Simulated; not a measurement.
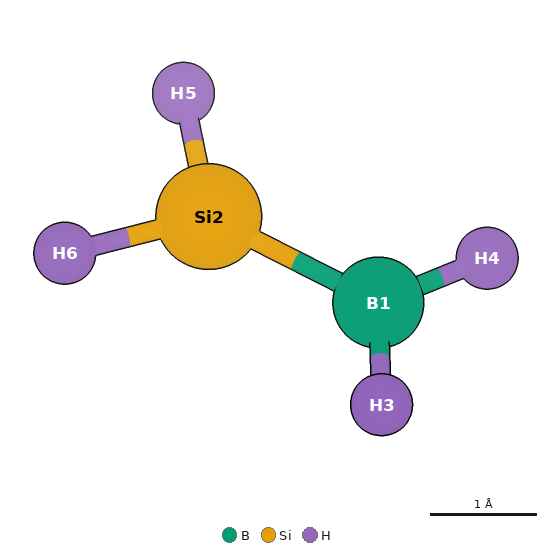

Source: calculation with the program.

Orthographic view with a scale bar. The species is neutral and a spin doublet. Geometry: atoms displaced at random (about 0.015 Å) from a stationary point of GFN2-xTB.

Give an XYZ file in the frame of the picture: x to the right, y up, z towards the viewer, origin at the mean of the atomic positions.

```xyz
6
BH4Si
B    0.89  -0.45   0.25
Si  -0.71   0.36  -0.21
H    0.93  -1.42   0.97
H    1.93  -0.03  -0.12
H   -0.95   1.53  -1.06
H   -2.08   0.01   0.17
```

Run time: the CCSD(T)/def2-TZVPP run behind this (6 atoms in its input) took 33 s on 4 threads (processor not recorded). The program was a development build.
